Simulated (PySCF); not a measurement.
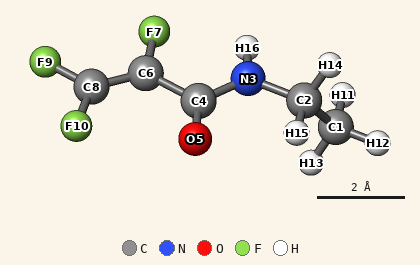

Figure 1. The structure as given in the input (ball-and-stick view, seen at a tilt; atoms are numbered from 1 in the order of the input).

**Excited-state calculation of C5H6F3NO**

C5H6F3NO, SMILES CCNC(=O)C(F)=C(F)F, computed with TDDFT PBE0/def2-SVPD, vertical, gas phase, core orbitals frozen in the response (PySCF 2.14.0).

The geometry comes from this level: GFN2-xTB.

### Log
```
coarse grid: 14560 points
cycle   1  E = -622.2371152416  dE =  1.720e+00  |g| = 1.056e+00  |ddm| = 5.934e+00
cycle   2  E = -621.4723478230  dE =  7.648e-01  |g| = 2.186e+00  |ddm| = 4.536e+00
cycle   3  E = -622.4384903037  dE = -9.661e-01  |g| = 3.239e-01  |ddm| = 3.607e+00
cycle   4  E = -622.4561121619  dE = -1.762e-02  |g| = 1.459e-01  |ddm| = 5.445e-01
cycle   5  E = -622.4602626880  dE = -4.151e-03  |g| = 2.851e-02  |ddm| = 2.009e-01
cycle   6  E = -622.4604275005  dE = -1.648e-04  |g| = 9.830e-03  |ddm| = 5.133e-02
cycle   7  E = -622.4604469248  dE = -1.942e-05  |g| = 2.991e-03  |ddm| = 1.421e-02
cycle   8  E = -622.4604487197  dE = -1.795e-06  |g| = 9.056e-04  |ddm| = 4.599e-03
final grid: 145288 points
cycle   9  E = -622.5488446746  dE = -3.757e-05  |g| = 1.233e-02  |ddm| = 1.276e-01
cycle  10  E = -622.5487680503  dE =  7.662e-05  |g| = 2.331e-02  |ddm| = 3.958e-02
cycle  11  E = -622.5488742250  dE = -1.062e-04  |g| = 2.709e-03  |ddm| = 2.819e-02
cycle  12  E = -622.5488757671  dE = -1.542e-06  |g| = 3.912e-04  |ddm| = 3.525e-03
cycle  13  E = -622.5488757875  dE = -2.041e-08  |g| = 1.579e-04  |ddm| = 5.647e-04
cycle  14  E = -622.5488757921  dE = -4.610e-09  |g| = 3.991e-05  |ddm| = 2.197e-04
cycle  15  E = -622.5488757924  dE = -3.622e-10  |g| = 1.064e-05  |ddm| = 8.387e-05
```

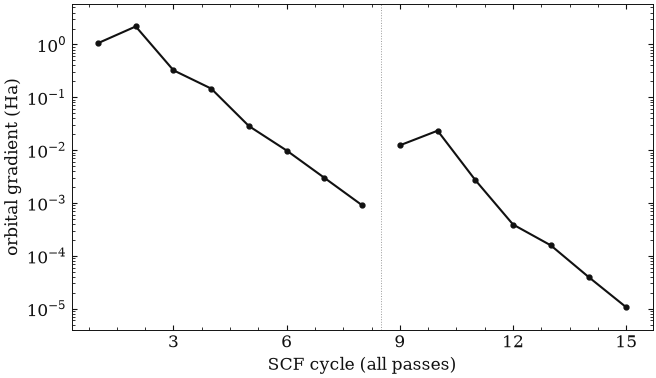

Figure 2. Convergence of the self-consistent field: orbital gradient against the SCF cycle. The dotted line marks the change from a coarse to the final integration grid. The first 8 cycles use a coarse grid, the final grid takes over at cycle 9, and the field converges after 15 cycles in all.

```
converged SCF energy = -622.5488757924

Static polarisability (au): isotropic 77.514, principal 54.529 70.724 107.288

Singlet excitations
state   eV       nm        f      main configurations
  1   5.0906    243.6   0.00010   H-2->L 0.97
  2   5.9801    207.3   0.14542   H->L 0.84, H-1->L 0.12
  3   6.4030    193.6   0.41741   H-1->L 0.82, H->L 0.12
  4   6.7586    183.4   0.00387   H-1->L+1 0.42, H->L+1 0.27, H-1->L+2 0.18
  5   6.9579    178.2   0.00319   H->L+1 0.66, H-1->L+1 0.25
  6   7.2784    170.3   0.01888   H-2->L+1 0.94

Triplet excitations (Tamm-Dancoff, eV): 3.9712 4.6189
```

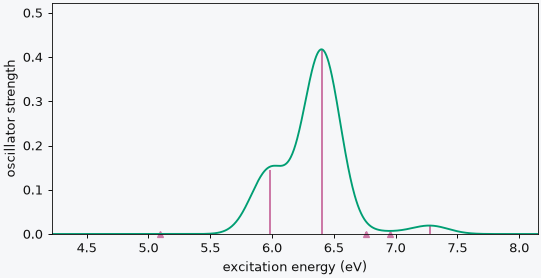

Figure 3. Computed excitations as sticks (degenerate states added up, dark ones marked on the axis), with a Gaussian envelope of 0.35 eV full width at half maximum, scaled to the tallest. Of the 6 states the lowest lies at 5.09 eV (f = 0.000); the strongest line is at 6.40 eV, or 194 nm (f = 0.417).

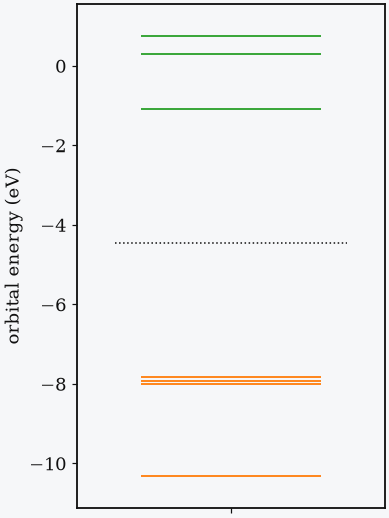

Figure 4. Orbital energies near the frontier; the dotted line parts filled from empty levels, and levels within 0.02 eV of each other stand side by side. Highest filled −7.84 eV, lowest empty −1.08 eV, 6.76 eV apart.

This output came from the following input.

### Input file
```
{"job": {"kind": "uv", "xc": "PBE0", "basis": "def2-SVPD", "nstates": 6, "ntriplets": 2}, "charge": 0, "multiplicity": 1}
C     -2.514119     0.132461     0.680774
C     -1.644925    -0.437993    -0.433538
N     -0.355859     0.214150    -0.483317
C      0.792896    -0.437097    -0.228141
O      0.887156    -1.620970     0.006445
C      1.997877     0.455037    -0.274846
F      1.780705     1.766173    -0.527123
C      3.254951     0.053598    -0.083887
F      4.307869     0.852631    -0.129359
F      3.621150    -1.178178     0.171895
H     -2.691012     1.194892     0.525661
H     -3.472163    -0.378893     0.695813
H     -2.031509    -0.004524     1.645078
H     -2.143988    -0.314586    -1.400198
H     -1.450206    -1.499091    -0.265617
H     -0.346422     1.211334    -0.636666
```

The first line tells a small driver script what to run in PySCF; the rest is the geometry in Å.

Run as:
```bash
OMP_NUM_THREADS=1 python <driver script> task.json out
```

### Results in brief

```csv
quantity,value
outcome,converged
total energy,−622.548876 hartree
HOMO,−7.84 eV
LUMO,−1.08 eV
dipole moment,3.48 D
mean polarisability,77.51 a.u.
lowest singlet excitation,5.09 eV
hardware,"1 CPU thread, shared host"
wall time,67 s
peak memory,1.1 GiB
```

Hardware used: one thread of Arm Neoverse V1. The machine was shared with other jobs.
